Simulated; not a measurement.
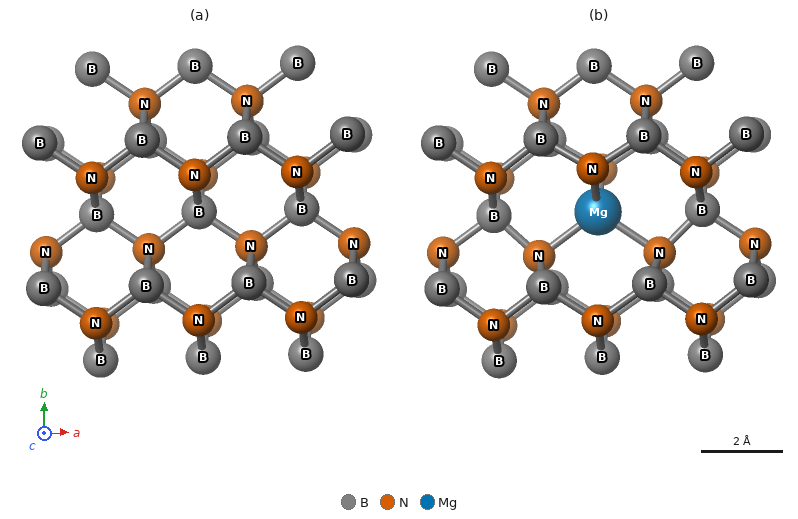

Left: perfect BN. Right: the same region with one point defect, after relaxing the atoms in a supercell of 216 sites. The picture is a ball-and-stick view of the atoms within 4.6 Å of one point, in a slice 4.2 Å thick across the line of sight, seen along the c axis.

Computed with an electronic-structure code, DFT, PBEsol, PAW, plane waves. Set-up: plane-wave cutoff 420 eV; k-point mesh 1 × 1 × 1; mesh shifted by (0.25, 0.25, 0.25); collinear spin. Fermi-Dirac smearing of 0.01 eV. The axes drawn are those of the host's conventional cell.

**What kind of defect was made?**

A boron atom is replaced by magnesium.

The charge state of the cell is 0.

**What does the relaxation do around it?**

In the host the B atom has 4 N at 1.56 Å; the Mg atom ends with 4 N at 1.82 to 1.84 Å. Of the host's atoms, a nitrogen atom moves furthest from its site, by 0.28 Å. The cell's net moment is 1.00 μB.

The PBEsol relaxation behind this (216 atoms in its input) needed 31 s of wall time on one NVIDIA GB300 GPU, with 8 threads of Arm Neoverse V2. The machine was shared with other jobs. The program was a development build.
